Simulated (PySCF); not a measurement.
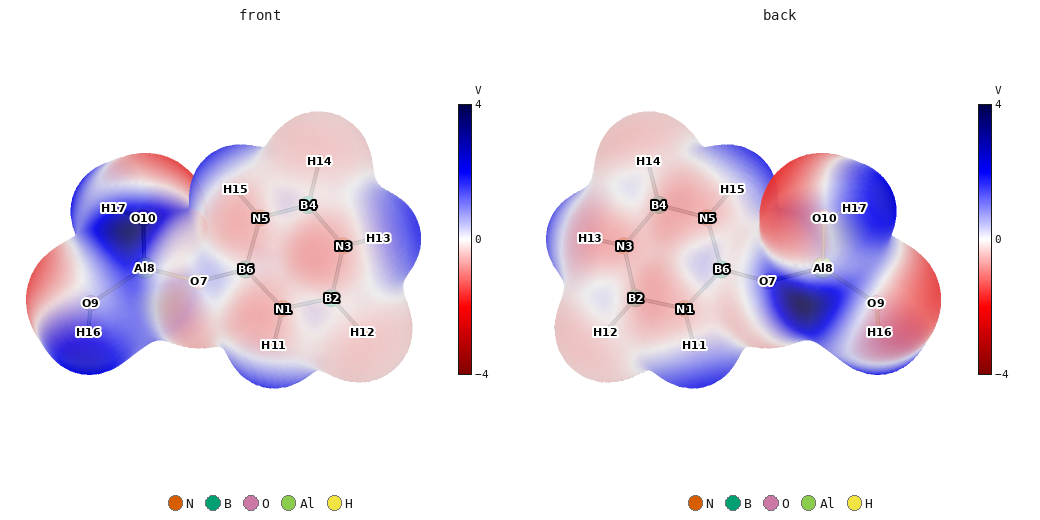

The picture shows: AlB₃H₇N₃O₃. The molecular electrostatic potential painted on the density surface at 0.002 e/bohr³, seen from the front and from behind; red is negative and blue positive.

Geometry: PBE0-D3(BJ)/def2-SVP.

Method: PBE0/pcSseg-1, SCF density, gas phase, non-relativistic in PySCF 2.14.0.

```xyz
17

N     1.6783    0.4554   -0.0197
B     2.2208    1.3483   -0.9837
N     1.3207    1.9244   -1.9316
B    -0.0760    1.6268   -1.9404
N    -0.5648    0.7277   -0.9520
B     0.2830    0.1173    0.0361
O    -0.1913   -0.7314    0.9916
Al   -1.3239   -1.8043    1.6351
O    -1.4466   -2.0583    3.3053
O    -2.3608   -2.6417    0.5919
H     2.2916    0.0357    0.6665
H     3.4022    1.6130   -1.0010
H     1.6866    2.5619   -2.6254
H    -0.8173    2.1215   -2.7599
H    -1.5484    0.4902   -0.9567
H    -0.9004   -1.6279    3.9642
H    -3.0109   -3.2739    0.9022
```

Which sites attract a positive test charge, and which a negative one?

A positive charge is drawn to the negative regions and a negative charge to the positive ones. The most negative region (about −1.5 V) lies over O10, the most positive (about +3.5 V) over Al8. O10 is a likely acceptor of a hydrogen bond.

The PBE0/pcSseg-1 NMR shielding run behind this (17 atoms in its input) took 40 s of wall time on one thread of Arm Neoverse V2, with a peak memory of 1.2 GiB. The host was shared, so the time is rough.
